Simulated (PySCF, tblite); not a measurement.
# C₄H₈N₂O: a rotation path, then NMR shifts on frames, part 2 of 2

tblite 0.8.0 and PySCF 2.14.0. Atoms count from 0.

## Step 5: NMR shieldings: image 4, PBE0/pcSseg-1

What the job is given:

```
{"job": {"kind": "nmr", "xc": "PBE0", "basis": "pcSseg-1", "pop": false}, "charge": 0, "multiplicity": 1}
C     -2.273900    -0.320200    -0.305600
C     -1.029400     0.125700     0.393700
N     -1.146100     0.811800     1.438200
C      0.251000    -0.342200    -0.266000
N      1.434400     0.343000     0.206300
C      2.643000     0.108900    -0.334200
O      2.864600    -0.690900    -1.206900
H     -2.337800     0.147500    -1.286200
H     -3.140900    -0.037200     0.282900
H     -2.261000    -1.398700    -0.447100
H     -0.288900     1.091400     1.910300
H      0.174100    -0.218700    -1.352500
H      0.360700    -1.418700    -0.077400
H      1.317000     1.068400     0.897700
H      3.429000     0.737900     0.125000
```

Level: GIAO PBE0/pcSseg-1 NMR shielding, non-relativistic, gas phase.

Log:

```text
coarse grid: 12520 points
cycle   1  E = -341.3159039093  dE =  1.117e+00  |g| = 8.956e-01  |ddm| = 3.428e+00
cycle   2  E = -340.7297887804  dE =  5.861e-01  |g| = 1.912e+00  |ddm| = 2.638e+00
cycle   3  E = -341.4743242063  dE = -7.445e-01  |g| = 2.004e-01  |ddm| = 1.999e+00
cycle   4  E = -341.4808675246  dE = -6.543e-03  |g| = 1.089e-01  |ddm| = 2.388e-01
cycle   5  E = -341.4829485013  dE = -2.081e-03  |g| = 3.658e-02  |ddm| = 9.076e-02
cycle   6  E = -341.4832418423  dE = -2.933e-04  |g| = 8.509e-03  |ddm| = 3.486e-02
cycle   7  E = -341.4832556529  dE = -1.381e-05  |g| = 3.229e-03  |ddm| = 7.962e-03
cycle   8  E = -341.4832577357  dE = -2.083e-06  |g| = 6.713e-04  |ddm| = 2.489e-03
final grid: 121000 points
cycle   9  E = -341.5304081718  dE = -2.167e-05  |g| = 1.251e-02  |ddm| = 2.635e-02
cycle  10  E = -341.5303368761  dE =  7.130e-05  |g| = 2.316e-02  |ddm| = 2.501e-02
cycle  11  E = -341.5304382980  dE = -1.014e-04  |g| = 2.687e-03  |ddm| = 1.724e-02
cycle  12  E = -341.5304398652  dE = -1.567e-06  |g| = 1.535e-04  |ddm| = 2.192e-03
cycle  13  E = -341.5304398683  dE = -3.126e-09  |g| = 1.195e-04  |ddm| = 2.779e-04
cycle  14  E = -341.5304398711  dE = -2.782e-09  |g| = 4.010e-05  |ddm| = 1.380e-04
cycle  15  E = -341.5304398714  dE = -3.156e-10  |g| = 1.523e-05  |ddm| = 4.142e-05
converged SCF energy = -341.5304398714

GIAO shielding tensors (ppm)
atom      isotropic    diamagn.    paramagn.     s11        s22        s33       span
  0 C      157.991     249.155     -91.164    136.876    146.691    190.406     53.530
  1 C       10.675     254.331    -243.655    -98.333     -0.831    131.190    229.523
  2 N      -56.142     323.962    -380.103   -357.530    -62.350    251.454    608.984
  3 C      139.715     250.823    -111.108    119.197    141.157    158.791     39.594
  4 N      140.563     330.376    -189.813     34.249    157.007    230.432    196.182
  5 C       26.297     242.693    -216.396    -69.287     54.027     94.152    163.439
  6 O     -100.178     401.555    -501.733   -424.464   -214.997    338.929    763.393
  7 H       29.580      29.361       0.219     26.265     28.525     33.949      7.684
  8 H       29.284      28.411       0.873     25.427     27.599     34.826      9.400
  9 H       29.618      29.326       0.291     26.047     29.002     33.805      7.758
 10 H       21.291      36.326     -15.034     13.055     23.335     27.485     14.430
 11 H       27.641      33.103      -5.462     22.483     28.247     32.194      9.711
 12 H       27.886      32.216      -4.330     23.302     27.941     32.415      9.114
 13 H       27.199      36.945      -9.746     22.104     28.109     31.384      9.281
 14 H       23.425      25.549      -2.123     19.228     23.414     27.634      8.405
```

It took 32 s on 1 thread of Arm Neoverse N1, shared host; peak memory 0.8 GiB.

This run: δ C1 176.2, C5 160.6, C3 47.2, C0 28.9, H10 10.43, H14 8.29 ppm.

## Step 6: NMR shieldings: image 6, PBE0/pcSseg-1

What the job is given:

```
{"job": {"kind": "nmr", "xc": "PBE0", "basis": "pcSseg-1", "pop": false}, "charge": 0, "multiplicity": 1}
C     -2.248900    -0.300500    -0.350300
C     -1.017300     0.161500     0.360700
N     -1.136300     1.005500     1.281700
C      0.261500    -0.493900    -0.127800
N      1.468700     0.141900     0.345900
C      2.551900     0.283700    -0.440600
O      2.634100    -0.093800    -1.581300
H     -2.227100     0.051900    -1.380100
H     -3.127000     0.102400     0.144500
H     -2.298700    -1.386900    -0.366800
H     -0.279700     1.311600     1.737500
H      0.302000    -0.473800    -1.220600
H      0.237000    -1.548200     0.184700
H      1.498300     0.447000     1.306400
H      3.377200     0.799600     0.084300
```

Method: GIAO PBE0/pcSseg-1 NMR shielding, non-relativistic, gas phase.

Log:

```text
coarse grid: 12520 points
cycle   1  E = -341.3163107952  dE =  1.113e+00  |g| = 8.965e-01  |ddm| = 3.417e+00
cycle   2  E = -340.7224446293  dE =  5.939e-01  |g| = 1.923e+00  |ddm| = 2.566e+00
cycle   3  E = -341.4749656354  dE = -7.525e-01  |g| = 2.032e-01  |ddm| = 1.935e+00
cycle   4  E = -341.4817327709  dE = -6.767e-03  |g| = 1.102e-01  |ddm| = 2.435e-01
cycle   5  E = -341.4838608312  dE = -2.128e-03  |g| = 3.717e-02  |ddm| = 9.160e-02
cycle   6  E = -341.4841644839  dE = -3.037e-04  |g| = 8.471e-03  |ddm| = 3.495e-02
cycle   7  E = -341.4841781468  dE = -1.366e-05  |g| = 3.261e-03  |ddm| = 7.946e-03
cycle   8  E = -341.4841802687  dE = -2.122e-06  |g| = 6.686e-04  |ddm| = 2.471e-03
final grid: 121000 points
cycle   9  E = -341.5318771889  dE = -2.134e-05  |g| = 1.207e-02  |ddm| = 2.580e-02
cycle  10  E = -341.5318112905  dE =  6.590e-05  |g| = 2.225e-02  |ddm| = 2.341e-02
cycle  11  E = -341.5319055176  dE = -9.423e-05  |g| = 2.706e-03  |ddm| = 1.603e-02
cycle  12  E = -341.5319070944  dE = -1.577e-06  |g| = 1.453e-04  |ddm| = 2.248e-03
cycle  13  E = -341.5319070980  dE = -3.594e-09  |g| = 9.833e-05  |ddm| = 2.574e-04
cycle  14  E = -341.5319070999  dE = -1.939e-09  |g| = 3.325e-05  |ddm| = 1.231e-04
cycle  15  E = -341.5319071001  dE = -1.953e-10  |g| = 1.600e-05  |ddm| = 3.567e-05
converged SCF energy = -341.5319071001

GIAO shielding tensors (ppm)
atom      isotropic    diamagn.    paramagn.     s11        s22        s33       span
  0 C      158.849     249.270     -90.421    137.439    148.593    190.516     53.077
  1 C       10.235     254.646    -244.410    -99.118     -0.073    129.898    229.016
  2 N      -58.073     323.990    -382.063   -362.813    -63.689    252.283    615.096
  3 C      142.513     251.471    -108.958    117.268    143.286    166.984     49.715
  4 N      140.504     330.027    -189.524     30.672    162.124    228.715    198.043
  5 C       26.903     243.194    -216.292    -69.847     56.006     94.549    164.397
  6 O      -86.342     401.547    -487.889   -400.559   -205.598    347.131    747.690
  7 H       29.601      29.466       0.136     26.115     28.591     34.097      7.982
  8 H       29.348      28.488       0.861     25.436     27.636     34.972      9.536
  9 H       29.706      29.458       0.248     26.286     29.117     33.716      7.430
 10 H       21.232      36.467     -15.235     13.005     23.260     27.431     14.426
 11 H       26.783      33.163      -6.380     21.416     28.876     30.057      8.641
 12 H       28.479      31.755      -3.276     22.920     28.525     33.993     11.072
 13 H       26.979      36.126      -9.147     22.119     28.079     30.739      8.620
 14 H       23.479      25.602      -2.123     19.370     23.504     27.563      8.193
```

Run time: 33 s. Hardware: 1 thread of Arm Neoverse N1, shared host; peak memory 0.75 GiB.

In short: δ C1 176.7, C5 160.0, C3 44.4, C0 28.1, H10 10.48, H14 8.24 ppm.

## Step 7: Shielding tensors: image 8, PBE0/pcSseg-1

What the job is given:

```
{"job": {"kind": "nmr", "xc": "PBE0", "basis": "pcSseg-1", "pop": false}, "charge": 0, "multiplicity": 1}
C     -2.275700    -0.377000    -0.206100
C     -0.965000     0.207700     0.209800
N     -0.948700     1.264600     0.885500
C      0.257200    -0.569000    -0.255200
N      1.471100    -0.159700     0.412300
C      2.464600     0.474000    -0.241700
O      2.465900     0.728600    -1.418500
H     -2.290100    -0.531600    -1.282900
H     -3.078500     0.295300     0.079100
H     -2.426800    -1.341000     0.276800
H     -0.022900     1.619100     1.120400
H      0.412700    -0.372900    -1.321800
H      0.092400    -1.643000    -0.116600
H      1.537100    -0.320400     1.405000
H      3.302300     0.733300     0.431800
```

Level: GIAO PBE0/pcSseg-1 NMR shielding, non-relativistic, gas phase.

Log:

```text
coarse grid: 12520 points
cycle   1  E = -341.3199661412  dE =  1.108e+00  |g| = 8.967e-01  |ddm| = 3.414e+00
cycle   2  E = -340.7114532216  dE =  6.085e-01  |g| = 1.941e+00  |ddm| = 2.694e+00
cycle   3  E = -341.4792661593  dE = -7.678e-01  |g| = 2.017e-01  |ddm| = 2.044e+00
cycle   4  E = -341.4859391566  dE = -6.673e-03  |g| = 1.105e-01  |ddm| = 2.450e-01
cycle   5  E = -341.4880883025  dE = -2.149e-03  |g| = 3.692e-02  |ddm| = 9.194e-02
cycle   6  E = -341.4883869689  dE = -2.987e-04  |g| = 8.544e-03  |ddm| = 3.474e-02
cycle   7  E = -341.4884008065  dE = -1.384e-05  |g| = 3.321e-03  |ddm| = 7.963e-03
cycle   8  E = -341.4884030065  dE = -2.200e-06  |g| = 6.765e-04  |ddm| = 2.603e-03
final grid: 121000 points
cycle   9  E = -341.5358025023  dE = -2.132e-05  |g| = 1.211e-02  |ddm| = 2.353e-02
cycle  10  E = -341.5357366657  dE =  6.584e-05  |g| = 2.227e-02  |ddm| = 2.356e-02
cycle  11  E = -341.5358307445  dE = -9.408e-05  |g| = 2.760e-03  |ddm| = 1.640e-02
cycle  12  E = -341.5358323804  dE = -1.636e-06  |g| = 1.628e-04  |ddm| = 2.356e-03
cycle  13  E = -341.5358323835  dE = -3.056e-09  |g| = 1.329e-04  |ddm| = 2.970e-04
cycle  14  E = -341.5358323870  dE = -3.529e-09  |g| = 4.192e-05  |ddm| = 1.494e-04
cycle  15  E = -341.5358323874  dE = -3.570e-10  |g| = 1.410e-05  |ddm| = 4.301e-05
converged SCF energy = -341.5358323874

GIAO shielding tensors (ppm)
atom      isotropic    diamagn.    paramagn.     s11        s22        s33       span
  0 C      159.979     249.263     -89.284    142.189    147.495    190.253     48.065
  1 C        9.855     255.338    -245.483    -99.628      0.937    128.256    227.884
  2 N      -65.265     325.771    -391.036   -381.437    -72.644    258.287    639.723
  3 C      142.091     251.636    -109.546    111.340    141.377    173.556     62.215
  4 N      135.092     329.531    -194.438     33.283    158.919    213.076    179.793
  5 C       26.079     243.910    -217.831    -70.471     53.415     95.294    165.765
  6 O      -78.098     401.755    -479.853   -386.879   -200.291    352.877    739.756
  7 H       29.724      29.569       0.154     26.079     29.059     34.033      7.954
  8 H       29.277      28.575       0.702     25.455     27.485     34.891      9.436
  9 H       29.792      29.328       0.464     26.518     28.529     34.329      7.812
 10 H       20.759      36.632     -15.873     11.923     22.771     27.583     15.660
 11 H       26.599      32.225      -5.626     21.707     28.403     29.687      7.980
 12 H       28.581      32.244      -3.664     22.509     29.554     33.679     11.170
 13 H       27.334      35.154      -7.820     23.147     27.324     31.531      8.384
 14 H       23.325      25.813      -2.488     19.711     22.957     27.308      7.597
```

Wall time 33 s (1 thread of Arm Neoverse N1, shared host); peak memory 0.75 GiB.

Key values: δ C1 177.1, C5 160.8, C3 44.8, C0 26.9, H10 10.96, H14 8.39 ppm.

## Step 8: Comparing the runs: NMR shifts

Shifts (ppm) of some atoms, chosen among heavy atoms and hydrogens apart, with basis size and wall time:

```
  frame    C3    C0   H12   H11     N2     N4     O6  functions  time
image 0  44.8  27.1  5.12  3.15  333.1  132.9  413.8        159  32 s
image 2  46.1  28.2  4.78  3.47  331.2  132.3  426.1        159  31 s
image 4  47.2  28.9  3.83  4.08  323.9  127.2  436.3        159  32 s
image 6  44.4  28.1  3.24  4.93  325.8  127.2  422.4        159  33 s
image 8  44.8  26.9  3.14  5.12  333.0  132.6  414.2        159  33 s
```

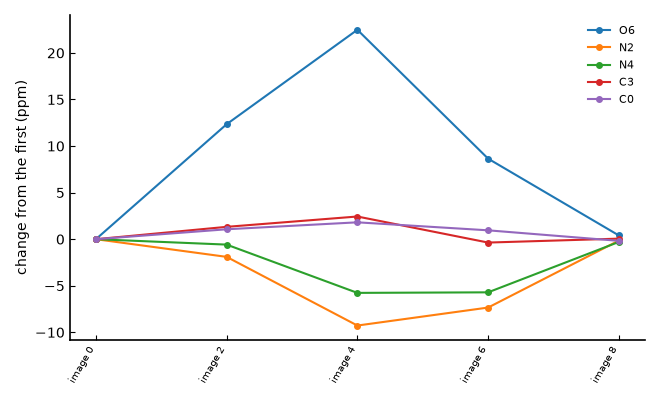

How five of the tabulated atoms move from run to run.

## Step 9: Results

What follows sums up all 2 parts.

| quantity | value |
| --- | --- |
| barrier | 0.093 eV (2.2 kcal/mol) at image 4 |
| end to end (GFN2-xTB) | 0.000 eV |
| ¹³C shifts against TMS (PBE0/pcSseg-1, image 0) | 177.2, 160.8, 44.8, 27.1 ppm |
| ¹H shifts against TMS (PBE0/pcSseg-1, image 0) | 10.96, 8.38, 5.12, 4.35, 3.15, 2.43, 2.01, 1.92 ppm |
| ¹⁵N shifts against NH3 (PBE0/pcSseg-1, image 0) | 333.1, 132.9 ppm |
| ¹⁷O shifts against H2O (PBE0/pcSseg-1, image 0) | 413.8 ppm |
| range of the shift of O6 | 413.8 to 436.3 ppm |

**Reading.** Along the band the dihedral turns by 134°, and the top (dihedral 184°) lies 2.2 kcal/mol above the start (GFN2-xTB, rough), so at room temperature this motion is fast. The top was not checked by a frequency run. Shifts at one fixed geometry are not the observed spectrum, which averages over the motion. In the first frame run (image 0): The widest tensor belongs to O6: span 739 ppm, with a paramagnetic part of -479 ppm. In ppm, O6 moves most: its shift spreads over 22.5 ppm, from 413.8 (image 0) to 436.3 (image 4).
